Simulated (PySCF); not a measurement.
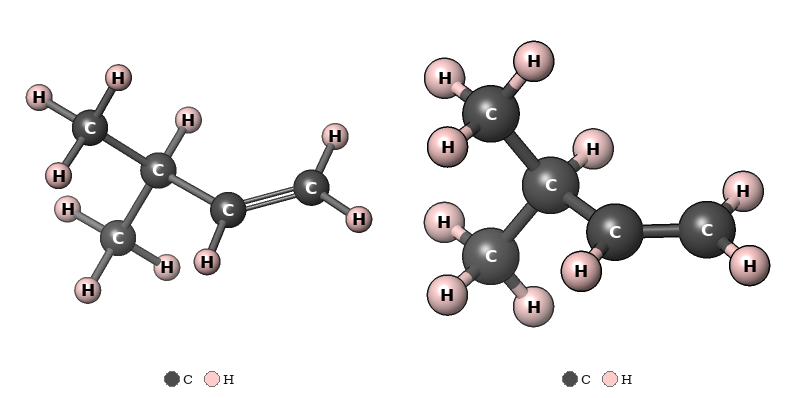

Both panels show the same species.

The geometry was computed by an optimisation with PBE0-D3(BJ)/def2-SVP. No frequency run is at hand to confirm it as a minimum.

Give the formula.

C₅H₁₀, 15 atoms: 5 carbon and 10 hydrogen.

How many bonds of each kind are drawn?

10 C–H, 4 C–C.

Does it have rings?

It has no ring.

What is its SMILES?

C=CC(C)C

Run time: the PBE0-D3(BJ)/def2-SVP geometry optimisation behind this (15 atoms in its input) took 17 s on one thread (processor not recorded).
